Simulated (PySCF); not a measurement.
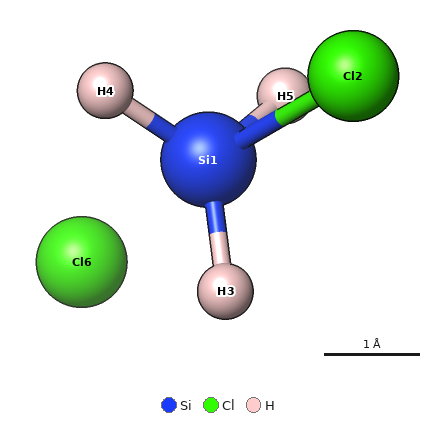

Fig. 1: The input geometry (ball-and-stick view, seen at a tilt; atoms are numbered from 1 in the order of the input). Bond lengths as drawn: Cl–Si 2.21 Å and H–Si 1.37 to 1.47 Å.

## SiH3Cl2 (charge −1): core-level calculation

System: SiH3Cl2, charge −1.
Method: delta-SCF UKS SCAN, pcX-2 on the ionised atom, pcseg-1 elsewhere, spin-free X2C (PySCF 2.14.0).

Figures and captions count atoms from 1; the log counts them from 0 in places.

The input:
```
{"job": {"kind": "xps", "holes": 2}, "charge": -1, "multiplicity": 1, "parts": [{"atoms": "0-4", "charge": 0, "multiplicity": 1}, {"atoms": "5-5", "charge": -1, "multiplicity": 1}]}
Si     0.480305     0.015068    -0.734995
Cl    -0.406154    -1.356410     0.760482
H     -0.063192    -0.675539    -1.915239
H     -0.095055     1.185576    -0.302136
H      1.682553    -0.346900    -0.025715
Cl     1.849948     1.229786    -2.436830
```

The first line tells a small driver script what to run in PySCF; the rest is the geometry in Å.

Hardware: 1 CPU thread, shared host.

Run as:
```bash
OMP_NUM_THREADS=1 python <driver script> task.json out
```

The program's output:
```
ground state, core basis on atom 0 (Si), 111 functions
  cycle   1  E = -1214.99542754  |g| = 4.12e-01
  cycle   2  E = -1214.97594338  |g| = 4.95e-01
  cycle   3  E = -1215.05416371  |g| = 5.08e-02
  cycle   4  E = -1215.05498827  |g| = 2.30e-02
  cycle   5  E = -1215.05514302  |g| = 3.06e-03
  cycle   6  E = -1215.05514611  |g| = 5.63e-04
  cycle   7  E = -1215.05514492  |g| = 3.09e-04
  E(ground) = -1215.05512154 Eh
hole in Si 2p of atom 0
  cycle   1  E = -1210.93476038  |g| = 1.23e+00
  cycle   2  E = -1210.57121564  |g| = 1.27e+00
  cycle   3  E = -1211.15475147  |g| = 3.82e-01
  cycle   4  E = -1211.25405206  |g| = 1.03e-01
  cycle   5  E = -1211.26066502  |g| = 3.26e-02
  cycle   6  E = -1211.26131214  |g| = 1.28e-02
  cycle   7  E = -1211.26143520  |g| = 3.23e-03
  cycle   8  E = -1211.26144217  |g| = 6.43e-04
  cycle   9  E = -1211.26144206  |g| = 2.45e-04
  E(ion) = -1211.27034259 Eh   <S^2> = 0.7529   hole on atom = 1.002   binding energy = 102.989 eV
  2p3/2 = 102.712 eV   2p1/2 = 103.340 eV
ground state, core basis on atom 5 (Cl), 111 functions
  cycle   1  E = -1215.14257206  |g| = 4.88e-01
  cycle   2  E = -1215.14276232  |g| = 5.41e-02
  cycle   3  E = -1215.14272559  |g| = 4.19e-02
  cycle   4  E = -1215.14295699  |g| = 9.21e-03
  cycle   5  E = -1215.14297787  |g| = 1.62e-03
  cycle   6  E = -1215.14297965  |g| = 2.15e-04
  E(ground) = -1215.16601525 Eh
hole in Cl 2p of atom 5
  cycle   1  E = -1207.32514223  |g| = 1.71e+00
  cycle   2  E = -1207.48757057  |g| = 1.15e+00
  cycle   3  E = -1207.78777411  |g| = 1.29e-01
  cycle   4  E = -1207.79135620  |g| = 8.85e-02
  cycle   5  E = -1207.79644062  |g| = 1.89e-02
  cycle   6  E = -1207.79664687  |g| = 4.94e-03
  cycle   7  E = -1207.79665814  |g| = 1.11e-03
  cycle   8  E = -1207.79665981  |g| = 1.36e-04
  E(ion) = -1207.82881207 Eh   <S^2> = 0.7519   hole on atom = 1.001   binding energy = 199.655 eV
  2p3/2 = 199.092 eV   2p1/2 = 200.745 eV
```

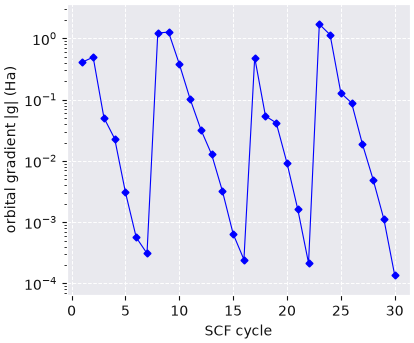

Fig. 2: Convergence of the self-consistent field: orbital gradient |g| against the SCF cycle. All cycles printed in the log are drawn one after another.

Key numbers:

- outcome: converged
- wall time: 2.1 s
- peak memory: 0.32 GiB

Hardware: one thread of AMD EPYC 9R05. The machine was shared with other jobs.
